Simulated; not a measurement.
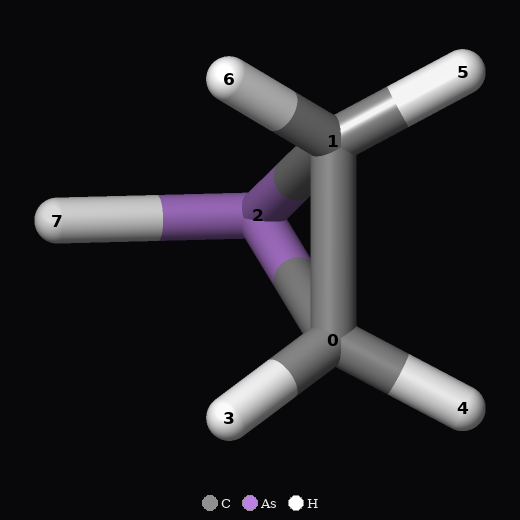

The structure as it stands in the input. Atoms are numbered from 0, in the order of the input.

The calculation was set up as follows.

```yaml
crystal:
  periodic: [false, false, false]
  atoms:
    - {symbol: C, position_ang: [-0.648933, 0.226367, -0.453213]}
    - {symbol: C, position_ang: [0.690729, 0.453792, 0.120134]}
    - {symbol: As, position_ang: [-0.393723, -0.778641, 1.245649]}
    - {symbol: H, position_ang: [-0.736459, -0.376316, -1.347754]}
    - {symbol: H, position_ang: [-1.378243, 1.024266, -0.378069]}
    - {symbol: H, position_ang: [0.888827, 1.409133, 0.591534]}
    - {symbol: H, position_ang: [1.547912, 0.010887, -0.369946]}
    - {symbol: H, position_ang: [0.122092, -2.026689, 0.535865]}
basis:
  gaussian: {orbitals: def2-SVP}
hamiltonian: {xc: {name: PBE}, dispersion: d3bj}
md: {timestep: 1 fs, n_steps: 50, ensemble: nve, temperature: 300, initial_velocities: maxwell_boltzmann, seed: 521}
```

Command:

```sh
dft run in.yaml --threads 2 --pin off --events-out ev --progress --plain --max-ram 4352MiB
```

Result (its end):

```
mean field -62974.74102050 eV, -2314.2790466908 hartree, gradient 2.4e-5 eV, S^2 0.000000; 1 other end points of the search recorded, 0 dependent functions left out
the calculation of the forces begins
reference -62974.74104991 eV, -2314.2790477717 hartree; 25, 25 occupied and 60, 60 virtual orbitals, 969 factors
md step    50: t =    50.00 fs  T =   211.3 K  F+E_penalty+E_count = -62974.89060177 eV  E_kin = 0.163899 eV  conserved = -62974.72670255 eV  (28 SCF iters, 3 dispersion substeps)
Total energy: -62974.89063119 eV, -2314.2845447821 hartree
Atom 0 at    -0.636514     0.250025    -0.471683 Å, force    -0.792271     0.678806     0.393465 eV/Å
Atom 1 at     0.712965     0.462927     0.080433 Å, force    -0.467729     0.737937     0.531195 eV/Å
Atom 2 at    -0.399625    -0.787686     1.257457 Å, force     0.256865     0.709024    -0.103784 eV/Å
Atom 3 at    -0.773524    -0.396194    -1.319302 Å, force    -0.026774    -0.551934    -0.826527 eV/Å
Atom 4 at    -1.401195     1.084148    -0.453644 Å, force     0.663300    -0.601183     0.179536 eV/Å
Atom 5 at     0.828454     1.448225     0.557397 Å, force     0.209549     0.034562     0.118858 eV/Å
Atom 6 at     1.622342     0.133532    -0.429516 Å, force     0.120150    -0.387113    -0.085681 eV/Å
Atom 7 at     0.193816    -1.946898     0.492191 Å, force     0.036911    -0.620098    -0.207062 eV/Å
Dipole moment:     0.035604     0.073513    -0.170665 e Å
```

Self-consistency was reached.

Cost: the calculation behind this (8 atoms in its input) took 59 s of wall time on 2 threads of Arm Neoverse V1. The host was shared, and the program was a development build.
